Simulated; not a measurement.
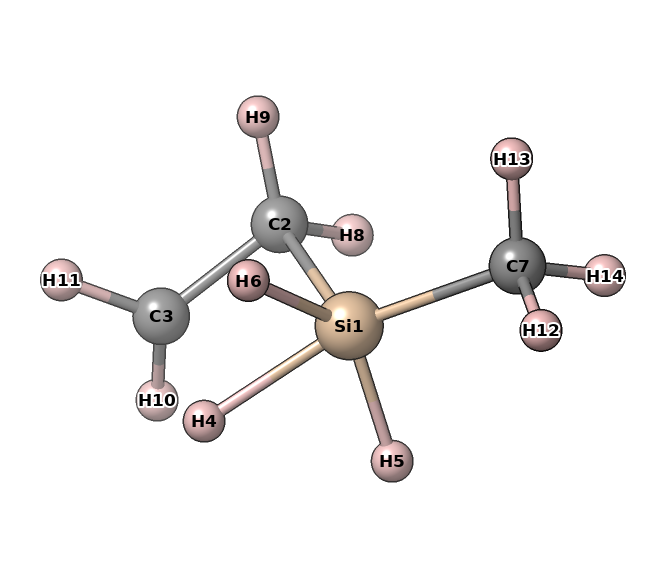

Simulated data, not a measurement (program: the program).

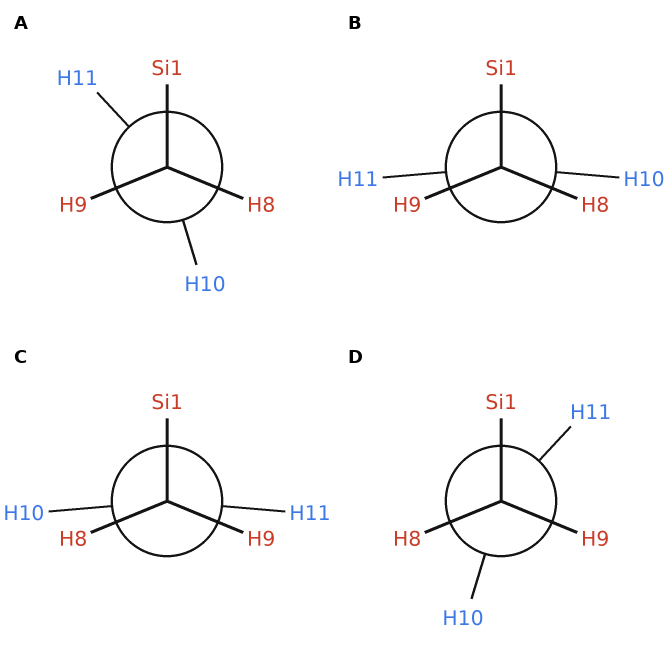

Depth is shown by fading: the farther an atom, the more it takes the colour of the background. Bonds that would overlap in a projection are set slightly apart. Geometry: start.

> Which Newman projection shows the view along C2–C3, with C2 in front?

C. The torsion angle Si1–C2–C3–H10 is −103°, anticlinal.

Run time: the PBE0-D4/def2-SVP run behind this (14 atoms in its input) needed 7.3 min on 4 threads of Intel Xeon at 2.5 GHz. The host was shared, and the program was a development build.
